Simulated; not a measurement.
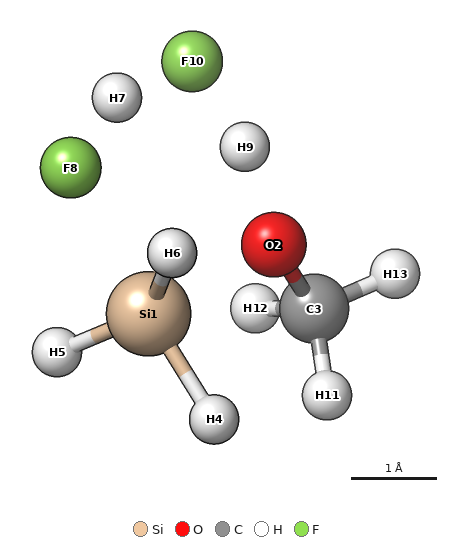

**Figure 1.** The structure as given in the input (ball-and-stick view, seen at a tilt; atoms are numbered from 1 in the order of the input). Bond lengths as drawn: C–H 1.09 to 1.10 Å, C–O 1.39 Å and H–Si 1.45 to 1.49 Å.

Geometry relaxation of CH8F2OSi (part 1 of 2)

- system: CH8F2OSi
- method: RKS PBE0-D4/def2-SVP

The input holds or restrains some coordinates. It belongs to a series of runs on one base structure; here: pulled along the bonds that form and break, towards end A. Figures and captions count atoms from 1; the log counts them from 0 in places.

### Input
```yaml
crystal:
  periodic: [false, false, false]
  atoms:
    - { symbol: Si, position_ang: [-0.3947, 0.6685, 1.3482] }
    - { symbol: O, position_ang: [-0.3655, -0.5319, -0.3306] }
    - { symbol: C, position_ang: [-0.7377, 0.04, -1.5465] }
    - { symbol: H, position_ang: [-1.7814, 1.1159, 1.0558] }
    - { symbol: H, position_ang: [0.3641, 1.8819, 1.0779] }
    - { symbol: H, position_ang: [-0.6056, -0.3659, 2.3462] }
    - { symbol: H, position_ang: [1.9263, -0.7874, 0.7644] }
    - { symbol: F, position_ang: [1.483, -0.001, 1.5502] }
    - { symbol: H, position_ang: [0.7601, -1.1134, -0.4274] }
    - { symbol: F, position_ang: [1.8903, -1.4685, -0.2195] }
    - { symbol: H, position_ang: [-1.63, 0.6497, -1.4018] }
    - { symbol: H, position_ang: [0.0574, 0.6709, -1.9588] }
    - { symbol: H, position_ang: [-0.9663, -0.7589, -2.2581] }
basis:
  gaussian: { orbitals: def2-SVP }
hamiltonian:
  xc: pbe0
  dispersion: d4
relax:
  f_tol: 0.15
  max_steps: 25
  restrain:
    - { distance: [0, 7], at: 2.98, k: 30.0 }
    - { distance: [6, 9], at: 2.18, k: 30.0 }
    - { distance: [8, 1], at: 2.27, k: 30.0 }
    - { distance: [0, 1], at: 1.77, k: 30.0 }
    - { distance: [6, 7], at: 0.88, k: 30.0 }
    - { distance: [8, 9], at: 0.88, k: 30.0 }
```

Run as:
```bash
dft run input.yaml --threads 2 --pin off --max-ram 3072MiB --backend cpu --events-out ev --progress --plain --runs-dir out
```

### The program's output
```
The last accepted step is kept in [file] (removed where the run ends without a failure and the disk answers)
Engine: dft, aarch64-unknown-linux-gnu
Functional definition: PBE0
  parameter a = 0.25
  parameter kappa = 0.804
  parameter beta = 0.06672455060314922
  exchange = (1 - a)*pbe_x(kappa = kappa, mu = beta*pi^2/3) + a*exact_x
  correlation = pbe_c(beta = beta)
1205 factors; integrals over basis functions are off by at most 3.8e-4 eV
mean field evaluation 1: about -16500.0652 eV, gradient 4.8e1 eV
mean field evaluation 2: about -16497.6804 eV, gradient 6.1e1 eV
mean field evaluation 4: about -16504.1783 eV, gradient 2.5e0 eV
mean field evaluation 8: about -16504.2091 eV, gradient 1.4e-1 eV
mean field evaluation 16: about -16504.2091 eV, gradient 1.9e-5 eV
mean field -16504.20911713 eV, -606.5184980998 hartree, gradient 1.9e-5 eV, S^2 0.000000; 0 other end points of the search recorded, 0 dependent functions left out
the calculation of the forces begins
reference -16504.20914396 eV, -606.5184990859 hartree; 27, 27 occupied and 87, 87 virtual orbitals, 1205 factors
relax step   1: F+E_penalty+E_count = -16504.38952901 eV  Δ(F+E_penalty+E_count) = +0.000e0 eV  max|allowed force component| = 2.569e0 eV/Å  E_restraint = 48.13300415 eV  max|allowed force component, restraints' pulls added| = 3.480e1 eV/Å  Δτ_max = 0.0000 Å  (26 SCF iters, accepted)
  distance Si 0 - F 7 = 2.0037 Å
  distance H 6 - F 9 = 1.1972 Å
  distance H 8 - O 1 = 1.2706 Å
  distance Si 0 - O 1 = 2.0640 Å
  distance H 6 - F 7 = 1.1968 Å
  distance H 8 - F 9 = 1.2028 Å
these checks for a lower state are left out or cut short: starts, cluster_reference, orbital_swaps, neighbouring_geometries, increment
1205 factors; integrals over basis functions are off by at most 6.5e-4 eV
mean field -16504.49656091 eV, -606.5290614637 hartree, gradient 8.9e-6 eV, S^2 0.000000; 0 other end points of the search recorded, 0 dependent functions left out
[... from here on the field's lines of each further geometry are left out, up to the last ...]
relax step   2: F+E_penalty+E_count = -16504.67433375 eV  Δ(F+E_penalty+E_count) = -2.848e-1 eV  max|allowed force component| = 2.475e0 eV/Å  E_restraint = 20.95091469 eV  max|allowed force component, restraints' pulls added| = 2.304e1 eV/Å  Δτ_max = 0.1947 Å  (32 SCF iters, accepted)
relax step   3: F+E_penalty+E_count = -16503.79210388 eV  Δ(F+E_penalty+E_count) = +8.822e-1 eV  max|allowed force component| = 7.401e0 eV/Å  E_restraint = 5.26855880 eV  max|allowed force component, restraints' pulls added| = 1.028e1 eV/Å  Δτ_max = 0.1945 Å  (32 SCF iters, accepted)
relax step   4: F+E_penalty+E_count = -16504.55894669 eV  Δ(F+E_penalty+E_count) = -7.668e-1 eV  max|allowed force component| = 3.036e0 eV/Å  E_restraint = 0.85707083 eV  max|allowed force component, restraints' pulls added| = 3.401e0 eV/Å  Δτ_max = 0.1977 Å  (28 SCF iters, accepted)
relax step   5: F+E_penalty+E_count = -16505.00086588 eV  Δ(F+E_penalty+E_count) = -4.419e-1 eV  max|allowed force component| = 9.278e-1 eV/Å  E_restraint = 0.12597498 eV  max|allowed force component, restraints' pulls added| = 1.553e0 eV/Å  Δτ_max = 0.1939 Å  (27 SCF iters, accepted)
relax step   6: F+E_penalty+E_count = -16505.08315689 eV  Δ(F+E_penalty+E_count) = -8.229e-2 eV  max|allowed force component| = 8.415e-1 eV/Å  E_restraint = 0.08282215 eV  max|allowed force component, restraints' pulls added| = 1.037e0 eV/Å  Δτ_max = 0.2000 Å  (27 SCF iters, accepted)
relax step   7: F+E_penalty+E_count = -16505.12989617 eV  Δ(F+E_penalty+E_count) = -4.674e-2 eV  max|allowed force component| = 9.495e-1 eV/Å  E_restraint = 0.08686841 eV  max|allowed force component, restraints' pulls added| = 1.398e0 eV/Å  Δτ_max = 0.1950 Å  (27 SCF iters, accepted)
relax step   8: F+E_penalty+E_count = -16505.13401613 eV  Δ(F+E_penalty+E_count) = -4.120e-3 eV  max|allowed force component| = 1.246e0 eV/Å  E_restraint = 0.05406311 eV  max|allowed force component, restraints' pulls added| = 1.839e-1 eV/Å  Δτ_max = 0.1998 Å  (28 SCF iters, accepted)
relax step   9: F+E_penalty+E_count = -16505.14229219 eV  Δ(F+E_penalty+E_count) = -8.276e-3 eV  max|allowed force component| = 1.173e0 eV/Å  E_restraint = 0.05431081 eV  max|allowed force component, restraints' pulls added| = 1.590e-1 eV/Å  Δτ_max = 0.1635 Å  (26 SCF iters, accepted)
relax step  10: F+E_penalty+E_count = -16505.14881627 eV  Δ(F+E_penalty+E_count) = -6.524e-3 eV  max|allowed force component| = 1.201e0 eV/Å  E_restraint = 0.05393389 eV  max|allowed force component, restraints' pulls added| = 1.347e-1 eV/Å  Δτ_max = 0.1630 Å  (26 SCF iters, accepted)
relax step  11: F+E_penalty+E_count = -16505.14549020 eV  Δ(F+E_penalty+E_count) = +3.326e-3 eV  max|allowed force component| = 1.013e0 eV/Å  E_restraint = 0.06203400 eV  max|allowed force component, restraints' pulls added| = 1.032e0 eV/Å  Δτ_max = 0.1546 Å  (28 SCF iters, rejected (line search))
relax step  12: F+E_penalty+E_count = -16505.16157095 eV  Δ(F+E_penalty+E_count) = -1.275e-2 eV  max|allowed force component| = 9.493e-1 eV/Å  E_restraint = 0.06546145 eV  max|allowed force component, restraints' pulls added| = 5.749e-1 eV/Å  Δτ_max = 0.0768 Å  (28 SCF iters, accepted)
relax step  13: F+E_penalty+E_count = -16505.15637842 eV  Δ(F+E_penalty+E_count) = +5.193e-3 eV  max|allowed force component| = 1.113e0 eV/Å  E_restraint = 0.05973425 eV  max|allowed force component, restraints' pulls added| = 5.657e-1 eV/Å  Δτ_max = 0.0994 Å  (28 SCF iters, accepted)
relax step  14: F+E_penalty+E_count = -16505.16365648 eV  Δ(F+E_penalty+E_count) = -7.278e-3 eV  max|allowed force component| = 1.139e0 eV/Å  E_restraint = 0.05431786 eV  max|allowed force component, restraints' pulls added| = 8.691e-2 eV/Å  Δτ_max = 0.1500 Å  (28 SCF iters, accepted)
relax step  15: F+E_penalty+E_count = -16505.18478371 eV  Δ(F+E_penalty+E_count) = -2.113e-2 eV  max|allowed force component| = 9.496e-1 eV/Å  E_restraint = 0.07347906 eV  max|allowed force component, restraints' pulls added| = 7.571e-1 eV/Å  Δτ_max = 0.1935 Å  (27 SCF iters, accepted)
relax step  16: F+E_penalty+E_count = -16505.18928322 eV  Δ(F+E_penalty+E_count) = -4.500e-3 eV  max|allowed force component| = 9.052e-1 eV/Å  E_restraint = 0.07406095 eV  max|allowed force component, restraints' pulls added| = 8.719e-1 eV/Å  Δτ_max = 0.1094 Å  (28 SCF iters, accepted)
relax step  17: F+E_penalty+E_count = -16505.19221512 eV  Δ(F+E_penalty+E_count) = -2.932e-3 eV  max|allowed force component| = 8.903e-1 eV/Å  E_restraint = 0.06618016 eV  max|allowed force component, restraints' pulls added| = 4.426e-1 eV/Å  Δτ_max = 0.0477 Å  (28 SCF iters, accepted)
relax step  18: F+E_penalty+E_count = -16505.19244643 eV  Δ(F+E_penalty+E_count) = -2.313e-4 eV  max|allowed force component| = 9.998e-1 eV/Å  E_restraint = 0.05356627 eV  max|allowed force component, restraints' pulls added| = 6.902e-2 eV/Å  Δτ_max = 0.2000 Å  (26 SCF iters, accepted)
relax step  19: F+E_penalty+E_count = -16505.20135590 eV  Δ(F+E_penalty+E_count) = -8.909e-3 eV  max|allowed force component| = 9.490e-1 eV/Å  E_restraint = 0.07694825 eV  max|allowed force component, restraints' pulls added| = 1.289e0 eV/Å  Δτ_max = 0.1680 Å  (27 SCF iters, rejected (line search))
relax step  20: F+E_penalty+E_count = -16505.20134227 eV  Δ(F+E_penalty+E_count) = -8.896e-3 eV  max|allowed force component| = 9.932e-1 eV/Å  E_restraint = 0.05958312 eV  max|allowed force component, restraints' pulls added| = 4.528e-1 eV/Å  Δτ_max = 0.0809 Å  (28 SCF iters, accepted)
the calculation of the forces begins
reference -16505.02949198 eV, -606.5486463196 hartree; 27, 27 occupied and 87, 87 virtual orbitals, 1206 factors
relax step  21: F+E_penalty+E_count = -16505.20403751 eV  Δ(F+E_penalty+E_count) = -2.695e-3 eV  max|allowed force component| = 9.997e-1 eV/Å  E_restraint = 0.05513525 eV  max|allowed force component, restraints' pulls added| = 1.373e-1 eV/Å  Δτ_max = 0.1000 Å  (28 SCF iters, accepted)
  distance Si 0 - F 7 = 2.9813 Å
  distance H 6 - F 9 = 2.1752 Å
  distance H 8 - O 1 = 2.2600 Å
  distance Si 0 - O 1 = 1.7327 Å
  distance H 6 - F 7 = 0.9143 Å
  distance H 8 - F 9 = 0.9114 Å
1206 factors; integrals over basis functions are off by at most 8.8e-4 eV
mean field evaluation 160: about -16505.0295 eV, gradient 9.8e-6 eV
```

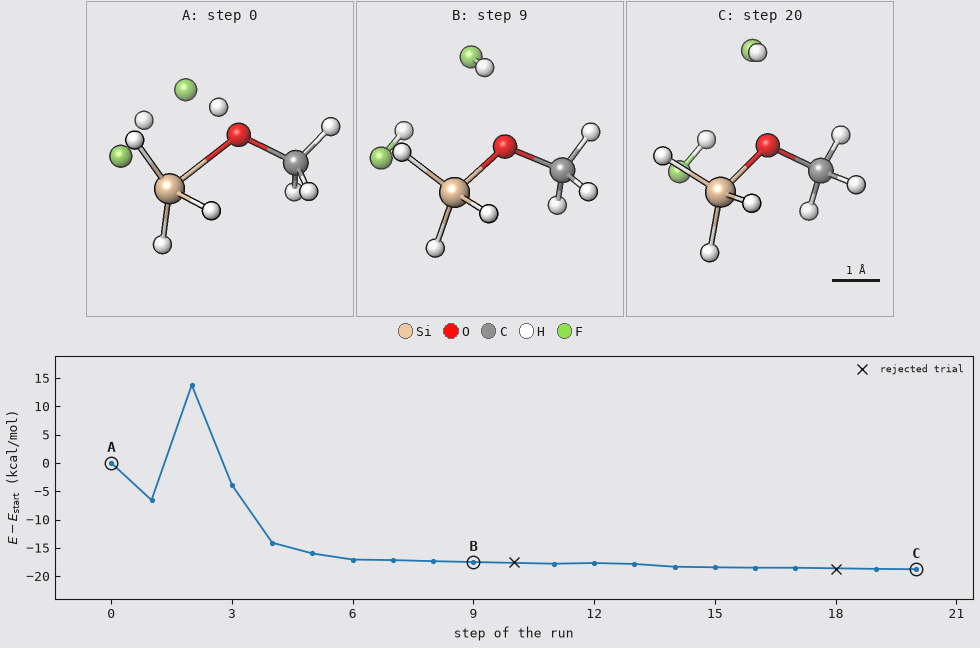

**Figure 2.** Frames of the restrained relaxation (ball-and-stick view, seen at a tilt) above the curves, on which the letters mark them (the first geometry is step 0 here and step 1 in the log).

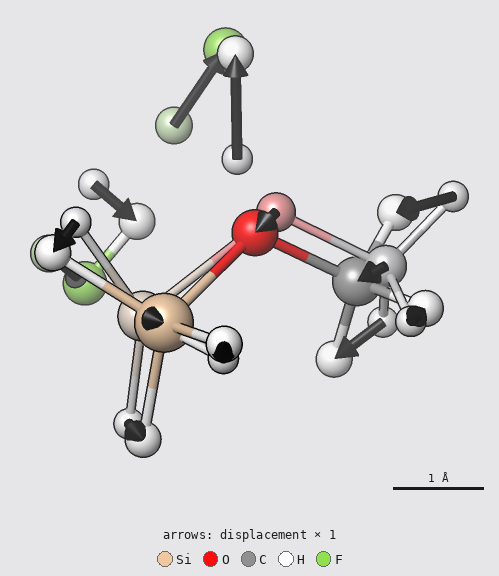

**Figure 3.** Start (faint) and end (solid) with the displacements as black arrows, at true length (ball-and-stick view, seen at a tilt). The two geometries are laid on each other by the best rigid fit. After 20 geometry steps the energy has fallen by 18.8 kcal/mol. Largest force component: 2.6 eV/Å at the start, 1 eV/Å at the end. The line search rejected the trial steps at points 10, 18 (counted from 0) and went back. H9 moves most after the best rigid fit: 1.20 Å. Largest moves by element: H 1.20 Å, F 1.05 Å, Si 0.43 Å, C 0.40 Å, O 0.39 Å. Distances before and after: Si1–O2 2.064 → 1.733 Å, H7–F8 1.197 → 0.914 Å, Si1–H5 1.456 → 1.488 Å, Si1–H6 1.453 → 1.485 Å. New bonds form: H7–F8 (1.20 → 0.91 Å), H9–F10 (1.20 → 0.91 Å). Among the angles that change: H5–Si1–H6 142.8° → 113.0°, O2–Si1–H4 91.6° → 108.5°, H4–Si1–H6 102.4° → 110.4°. (Atoms are counted from 1 in the order of the input.)

Timing: the PBE0-D4/def2-SVP relaxation behind this (13 atoms in its input) took 70 s of wall time on 2 threads of Arm Neoverse V1, with a peak memory of 0.26 GiB. The host was shared with other jobs. The program was a development build.
